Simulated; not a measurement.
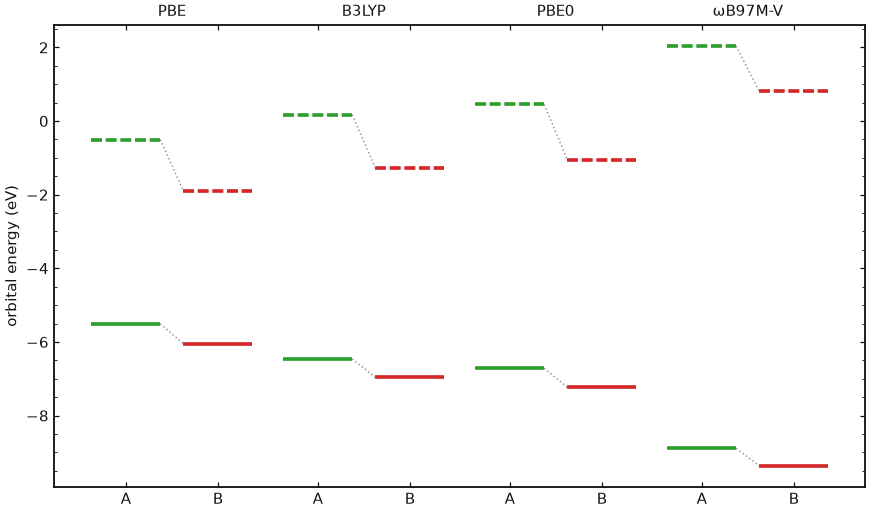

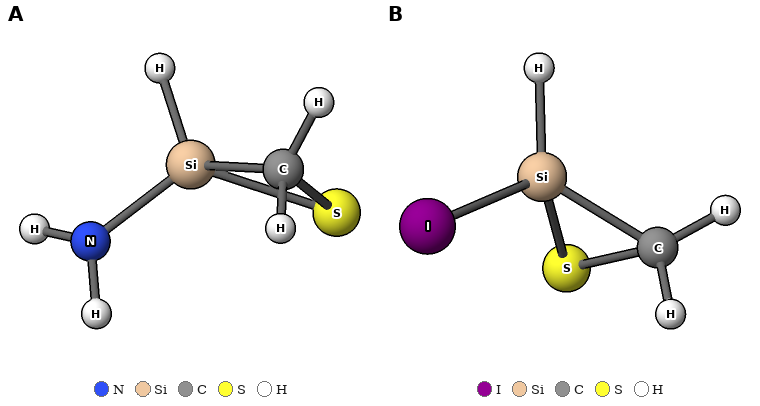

One change: A, CH₅NSSi (SMILES N[Si@H]1CS1), becomes B, CH₃ISSi (SMILES I[Si@H]1CS1). NH₂ on Si is replaced by I. HOMO (solid) and LUMO (dashed) computed in def2-TZVPP at PBE0-D4/def2-TZVP geometries, both minima by their frequencies, gas phase. Empty levels above zero depend strongly on the basis.

Q: What does the change do to HOMO and LUMO?

A: PBE: the HOMO falls by 0.54 eV, the LUMO falls by 1.39 eV, and the separation goes from 5.00 to 4.15 eV. B3LYP: the HOMO falls by 0.50 eV, the LUMO falls by 1.44 eV, and the separation goes from 6.63 to 5.70 eV. PBE0: the HOMO falls by 0.52 eV, the LUMO falls by 1.50 eV, and the separation goes from 7.16 to 6.18 eV. ωB97M-V: the HOMO falls by 0.48 eV, the LUMO falls by 1.23 eV, and the separation goes from 10.93 to 10.17 eV.

Q: Do the functionals agree on the effect?

A: They agree on the direction for both levels; the HOMO shift lies between −0.54 and −0.48 eV and the LUMO shift between −1.50 and −1.23 eV, while the separations themselves differ by up to 6.0 eV between functionals.

Caveats: core potentials past krypton; spin-orbit coupling is left out, and with I it can shift these values.
